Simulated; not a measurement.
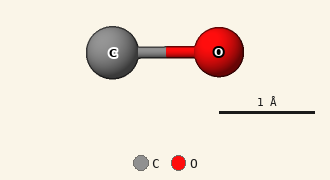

Fig. 1: The starting structure (ball-and-stick view, seen on its broad side).

# Run report: CO (charge +1), geometry relaxation

- system: CO, charge +1, multiplicity 2
- method: B3LYP/def2-SVP, UKS

The geometry comes from this level: PBE0-D4/def2-TZVP. Figures and captions count atoms from 1; the log counts them from 0 in places.

The input
```yaml
crystal:
  periodic: [false, false, false]
  atoms:
    - {symbol: C, position_ang: [0.479900, -0.155100, 0.247200]}
    - {symbol: O, position_ang: [-0.479900, 0.155100, -0.247200]}
basis:
  gaussian: {orbitals: def2-SVP}
total_charge: 1
magnetization: {spin_polarized: true, initial_magnetization: 1}
hamiltonian: {xc: {name: B3LYP}}
relax: {}
```

Hardware: 1 thread of AMD EPYC (Zen 4), 24 GiB of memory available, shared host.

Run as:
```bash
dft run run.yaml --threads 1 --pin off --max-ram 3480MiB --events-out events.jsonl --progress --plain --runs-dir runs
```

What the program printed
```
The last accepted step is kept in runs//last_step.txt (removed where the run ends without a failure and the disk answers)
Functional definition: B3LYP
  name "B3LYP"
  parameter a0 = 0.2
  parameter ax = 0.72
  parameter ac = 0.81
  exchange = (1 - a0 - ax)*slater_x + ax*b88_x + a0*exact_x
  correlation = (1 - ac)*vwn_rpa_c + ac*lyp_c
303 factors; integrals over basis functions are off by at most 1.5e-4 eV
mean field evaluation 1: about -3052.0939 eV, gradient 6.4e1 eV
mean field evaluation 2: about -2947.4120 eV, gradient 1.5e2 eV
mean field evaluation 4: about -3066.8749 eV, gradient 3.6e0 eV
mean field evaluation 8: about -3066.9319 eV, gradient 1.1e-1 eV
mean field evaluation 16: about -3066.9323 eV, gradient 2.0e-5 eV
mean field -3066.93234560 eV, -112.7076848594 hartree, gradient 2.0e-5 eV, S^2 0.766333; 0 other end points of the search recorded, 0 dependent functions left out
the calculation of the forces begins
reference -3066.93245588 eV, -112.7076889121 hartree; 7, 6 occupied and 21, 22 virtual orbitals, 303 factors
relax step   1: F+E_penalty+E_count = -3066.93234560 eV  Δ(F+E_penalty+E_count) = +0.000e0 eV  max|allowed force component| = 1.110e0 eV/Å  Δτ_max = 0.0000 Å  (28 SCF iters, accepted)
these checks for a lower state are left out or cut short: starts, cluster_reference, orbital_swaps, neighbouring_geometries, increment
303 factors; integrals over basis functions are off by at most 1.4e-4 eV
mean field -3066.93879017 eV, -112.7079216931 hartree, gradient 3.8e-5 eV, S^2 0.765571; 0 other end points of the search recorded, 0 dependent functions left out
the calculation of the forces begins
reference -3066.93889998 eV, -112.7079257283 hartree; 7, 6 occupied and 21, 22 virtual orbitals, 303 factors
relax step   2: F+E_penalty+E_count = -3066.93879017 eV  Δ(F+E_penalty+E_count) = -6.445e-3 eV  max|allowed force component| = 7.095e-2 eV/Å  Δτ_max = 0.0052 Å  (26 SCF iters, accepted)
these checks for a lower state are left out or cut short: starts, cluster_reference, orbital_swaps, neighbouring_geometries, increment
303 factors; integrals over basis functions are off by at most 1.4e-4 eV
mean field -3066.93881527 eV, -112.7079226155 hartree, gradient 3.3e-5 eV, S^2 0.765615; 0 other end points of the search recorded, 0 dependent functions left out
the calculation of the forces begins
reference -3066.93892511 eV, -112.7079266518 hartree; 7, 6 occupied and 21, 22 virtual orbitals, 303 factors
relax step   3: F+E_penalty+E_count = -3066.93881527 eV  Δ(F+E_penalty+E_count) = -2.510e-5 eV  max|allowed force component| = 1.767e-3 eV/Å  Δτ_max = 0.0003 Å  (20 SCF iters, accepted)
303 factors; integrals over basis functions are off by at most 1.4e-4 eV
mean field evaluation 32: about -3065.1987 eV, gradient 1.9e1 eV
```

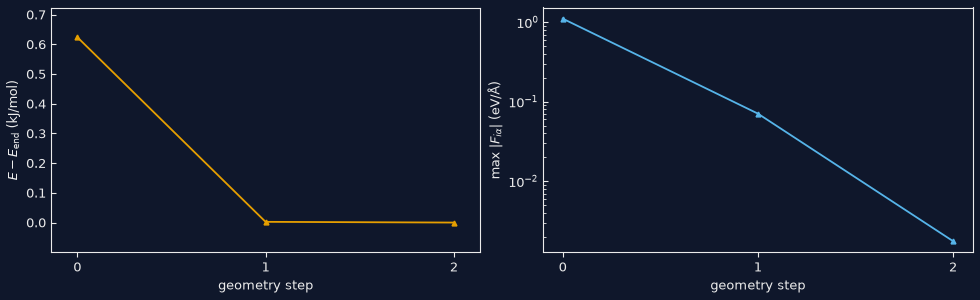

Fig. 2: Progress of the relaxation, step by step (the first geometry is step 0 here and step 1 in the log). The largest moves after the best rigid fit, 0.005 Å, are those of C1 and O2. Largest moves by element: C 0.005 Å, O 0.005 Å. Distances before and after: C1–O2 1.123 → 1.114 Å. The energy falls by 0.62 kJ/mol in 2 geometry steps. Largest force component: 1.1 eV/Å at the start, 0.0018 eV/Å at the end. (Atoms are counted from 1 in the order of the input.)

```
mean field -3066.93881527 eV, -112.7079226155 hartree, gradient 3.3e-5 eV, S^2 0.765615; 1 other end points of the search recorded, 0 dependent functions left out
the calculation of the forces begins
reference -3066.93892511 eV, -112.7079266518 hartree; 7, 6 occupied and 21, 22 virtual orbitals, 303 factors
Total energy: -3066.93892511 eV, -112.7079266518 hartree
Atom 0 at     0.475702    -0.153743     0.245037 Å, force    -0.001767     0.000571    -0.000910 eV/Å
Atom 1 at    -0.475702     0.153743    -0.245037 Å, force     0.001767    -0.000571     0.000910 eV/Å
Dipole moment:     0.494861    -0.159935     0.254907 e Å
```

Trajectory as extended XYZ (Å, eV, eV/Å), 3 frames, from step=1 to step=3
```
2
Properties=species:S:1:pos:R:3:forces:R:3 step=1 energy=-3066.93235
C     0.4799   -0.1551    0.2472   -1.1098   0.3587  -0.5717
O    -0.4799    0.1551   -0.2472    1.1098  -0.3587   0.5717
2
Properties=species:S:1:pos:R:3:forces:R:3 step=2 energy=-3066.93879
C     0.4754   -0.1537    0.2449    0.0709  -0.0229   0.0365
O    -0.4754    0.1537   -0.2449   -0.0709   0.0229  -0.0365
2
Properties=species:S:1:pos:R:3:forces:R:3 step=3 energy=-3066.93881
C     0.4757   -0.1537    0.2450   -0.0018   0.0006  -0.0009
O    -0.4757    0.1537   -0.2450    0.0018  -0.0006   0.0009
```

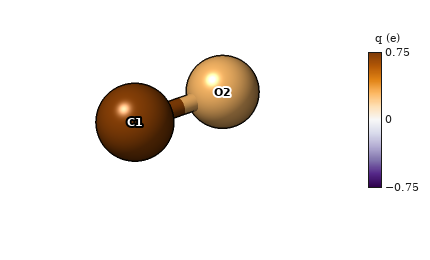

Fig. 3: Mulliken charges, as the colour of each atom (ball-and-stick view, seen at a tilt; atoms are numbered from 1 in the order of the input). By element: C +0.71 and O +0.29 e.

Summary

- outcome: converged
- total energy: −112.707927 hartree
- basis functions: 28
- largest force: 0.002 eV/Å
- ⟨S²⟩: 0.766
- SCF solution under orbital rotations: stable
- wall time: 1.2 s
- peak memory: 0.11 GiB
